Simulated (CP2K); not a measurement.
# CH5ClSn (SMILES [H][Sn]([H])([CH3])[Cl]): AM1

What is the vertical electron affinity of CH5ClSn at AM1? 

The calculation is run with CP2K 2026.2.

3 further runs of the same task are left out: 2 that didn't finish, 1 set aside as unsound or not needed.

### 1 The system as given

The species is CH5ClSn (8 atoms), meant as a singlet with charge 0. SMILES: `[H][Sn]([H])([CH3])[Cl]`. The shape comes from GFN2-xTB, which is rough for such elements, and wasn't checked as a minimum.

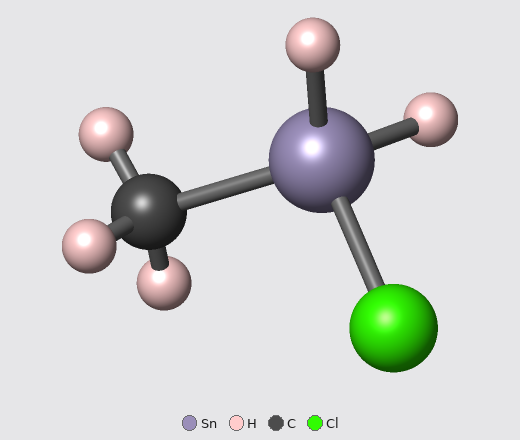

The structure, seen from a chosen angle (tin purple, hydrogen pink, carbon dark grey, chlorine green).

### 2 A single-point energy at AM1

The input, molecule.xyz:

```xyz
8

Sn     0.531840    -0.710220     0.379470
H      0.571960    -0.827030     2.073310
H      2.135740    -0.853530    -0.160050
C     -0.523200     1.022460    -0.377510
H     -0.089560     1.935760     0.010290
H     -1.564130     0.964080    -0.079090
H     -0.464940     1.029650    -1.460550
Cl    -0.597710    -2.561170    -0.385860
```

The input, qs.inp:

```
&FORCE_EVAL
  METHOD QUICKSTEP
  &DFT
    &QS
      METHOD AM1
      EPS_DEFAULT 1.0E-10
      &SE
        &COULOMB
          CUTOFF [angstrom] 50
          RC_RANGE [angstrom] 0
        &END COULOMB
        &EXCHANGE
          CUTOFF [angstrom] 50
          RC_RANGE [angstrom] 0
        &END EXCHANGE
      &END SE
    &END QS
    &POISSON
      PERIODIC NONE
      POISSON_SOLVER ANALYTIC
    &END POISSON
    &SCF
      SCF_GUESS ATOMIC
      EPS_SCF 1.0E-07
      MAX_SCF 100
      ADDED_MOS 8
      &DIAGONALIZATION
        ALGORITHM STANDARD
      &END DIAGONALIZATION
      &MIXING
        METHOD DIRECT_P_MIXING
        ALPHA 0.4
      &END MIXING
    &END SCF
    &PRINT
      &MOMENTS
        PERIODIC F
        REFERENCE COM
        MAX_MOMENT 1
      &END MOMENTS
      &MO ON
        ENERGIES T
        OCCUPATION_NUMBERS T
        NDIGITS 6
        &EACH
          QS_SCF 0
        &END EACH
        ADD_LAST NUMERIC
      &END MO
      &HIRSHFELD OFF
      &END HIRSHFELD
    &END PRINT
  &END DFT
  &SUBSYS
    &CELL
      ABC 19.7 20.5 19.5
      PERIODIC NONE
    &END CELL
    &TOPOLOGY
      COORD_FILE_NAME molecule.xyz
      COORD_FILE_FORMAT XYZ
      &CENTER_COORDINATES
      &END CENTER_COORDINATES
    &END TOPOLOGY
  &END SUBSYS
&END FORCE_EVAL
&GLOBAL
  PROJECT qs
  RUN_TYPE ENERGY
  PRINT_LEVEL MEDIUM
&END GLOBAL
```

The run is started by

```bash
$ OMP_NUM_THREADS=1 cp2k.psmp qs.inp > qs.out
```

Log:

```text
CP2K| version string:                                       CP2K version 2026.2
[...]
 GLOBAL| Method name                                                        CP2K
[...]
 GLOBAL| Run type                                                         ENERGY
[...]
 *** WARNING in qs_environment.F:2210 :: More added MOs requested than     ***
 *** available. The full set of unoccupied MOs will be used. Use           ***
 *** 'ADDED_MOS -1' to always use all available MOs and to get rid of this ***
[...]
                             - Atoms:                                          8
[...]
                             - Spherical basis functions:                     17
[...]
 Number of electrons:                                                         20
[...]
     1 P_Mix/Diag. 0.40E+00    0.0     0.85854463       -20.3357626772 -2.03E+01
[...]
    16 DIIS/Diag.  0.12E-06    0.0     0.00000009       -24.0426602416 -1.81E-13
  *** SCF run converged in    16 steps ***
  Core-core repulsion energy [eV]:                            809.52569711163767
  Core Hamiltonian energy [eV]:                             -1037.05628361928348
  Two-electron integral energy [eV]:                         -853.40694051966898
  Electronic energy [eV]:                                   -1463.75975387911808
  Total energy [eV]:                                         -654.23405676748030
  Atomic reference energy [eV]:                               653.78040044702357
  Heat of formation [kcal/mol]:                               -10.46156410600478
[...]
 SE_DIPOLE| Moment [Debye]         -1.00910751      -2.54139994      -0.66711013
 SE_DIPOLE| Derivative [a.u.]       0.00000000       0.00000000       0.00000000
 ENERGY| Total FORCE_EVAL ( QS ) energy [hartree]            -24.042660241619778
[...]
```

Run time: 0.22 s. Hardware: 1 thread of Arm Neoverse V2, shared host.

### 3 The doublet anion, same level

molecule.xyz is that of step 2.

The input, run.inp:

```
&GLOBAL
    PROJECT_NAME run
    RUN_TYPE ENERGY
    PRINT_LEVEL MEDIUM
&END GLOBAL

&FORCE_EVAL
    METHOD QS
    &DFT
        CHARGE -1
        MULTIPLICITY 2
        UKS T
        &QS
            METHOD AM1
            EPS_DEFAULT 1.0E-10
            &SE
                &COULOMB
                    CUTOFF [angstrom] 50
                    RC_RANGE [angstrom] 0
                &END COULOMB
                &EXCHANGE
                    CUTOFF [angstrom] 50
                    RC_RANGE [angstrom] 0
                &END EXCHANGE
            &END SE
        &END QS
        &POISSON
            PERIODIC NONE
            POISSON_SOLVER ANALYTIC
        &END POISSON
        &SCF
            SCF_GUESS ATOMIC
            EPS_SCF 1.0E-07
            MAX_SCF 150
            ADDED_MOS 8
            &DIAGONALIZATION
                ALGORITHM STANDARD
            &END DIAGONALIZATION
            &MIXING
                METHOD DIRECT_P_MIXING
                ALPHA 0.4
            &END MIXING
        &END SCF
        &PRINT
            &MOMENTS
                PERIODIC F
                REFERENCE COM
                MAX_MOMENT 1
            &END MOMENTS
            &MO ON
                ENERGIES T
                OCCUPATION_NUMBERS T
                NDIGITS 6
                &EACH
                    QS_SCF 0
                &END EACH
                ADD_LAST NUMERIC
            &END MO
            &HIRSHFELD OFF
            &END HIRSHFELD
        &END PRINT
    &END DFT
    &SUBSYS
        &CELL
            ABC [angstrom] 19.7 20.5 19.5
            PERIODIC NONE
        &END CELL
        &TOPOLOGY
            COORD_FILE_NAME molecule.xyz
            COORD_FILE_FORMAT XYZ
            &CENTER_COORDINATES
            &END CENTER_COORDINATES
        &END TOPOLOGY
    &END SUBSYS
&END FORCE_EVAL
```

The run is started by

```bash
$ OMP_NUM_THREADS=1 cp2k.psmp -i run.inp -o run.out
```

Log:

```text
CP2K| version string:                                       CP2K version 2026.2
[...]
 GLOBAL| Method name                                                        CP2K
[...]
 GLOBAL| Run type                                                         ENERGY
[...]
 *** WARNING in qs_environment.F:2191 :: More ADDED_MOs requested for beta ***
 *** spin than available.                                                  ***
 *** WARNING in qs_environment.F:2210 :: More added MOs requested than     ***
 *** available. The full set of unoccupied MOs will be used. Use           ***
 *** 'ADDED_MOS -1' to always use all available MOs and to get rid of this ***
[...]
                             - Atoms:                                          8
[...]
                             - Spherical basis functions:                     17
[...]
 Number of electrons:                                                         11
[...]
     1 P_Mix/Diag. 0.40E+00    0.0     0.42993508       -20.5682802821 -2.06E+01
[...]
    32 DIIS/Diag.  0.59E-07    0.0     0.00000006       -24.0926382545 -9.24E-14
  *** SCF run converged in    32 steps ***
  Core-core repulsion energy [eV]:                            809.52569711163767
  Core Hamiltonian energy [eV]:                             -1066.67811658126607
  Two-electron integral energy [eV]:                         -796.88321638151967
  Electronic energy [eV]:                                   -1465.11972477202585
  Total energy [eV]:                                         -655.59402766038818
  Atomic reference energy [eV]:                               653.78040044702357
  Heat of formation [kcal/mol]:                               -41.82324041667652
[...]
 SE_DIPOLE| Moment [Debye]         -0.83011507      -2.17760017      -0.55249154
 SE_DIPOLE| Derivative [a.u.]       0.00000000       0.00000000       0.00000000
 ENERGY| Total FORCE_EVAL ( QS ) energy [hartree]            -24.092638254501331
[...]
```

Run time: 0.26 s. Hardware: 1 thread of Arm Neoverse V2, shared host.

### 4 Outcome

Level: AM1.

| quantity | value |
| --- | --- |
| singlet CH5ClSn: total energy | -24.04266 Eh |
| singlet CH5ClSn: dipole moment | 2.81 D |
| singlet CH5ClSn: HOMO energy | -10.96 eV |
| singlet CH5ClSn: LUMO energy | -1.02 eV |
| singlet CH5ClSn: HOMO–LUMO gap | 9.94 eV |
| singlet CH5ClSn: heat of formation | -10.5 kcal/mol |
| doublet anion: total energy | -24.09264 Eh |
| doublet anion: HOMO energy (highest over α and β) | -1.71 eV |
| doublet anion: LUMO energy (lowest over α and β) | 5.82 eV |
| doublet anion: heat of formation | -41.8 kcal/mol |
| vertical electron affinity (to the doublet anion) | 1.360 eV |

At fixed nuclei the extra electron is bound by 1.36 eV (31 kcal/mol). A minimal valence basis can't be trusted even for the sign of an electron affinity.
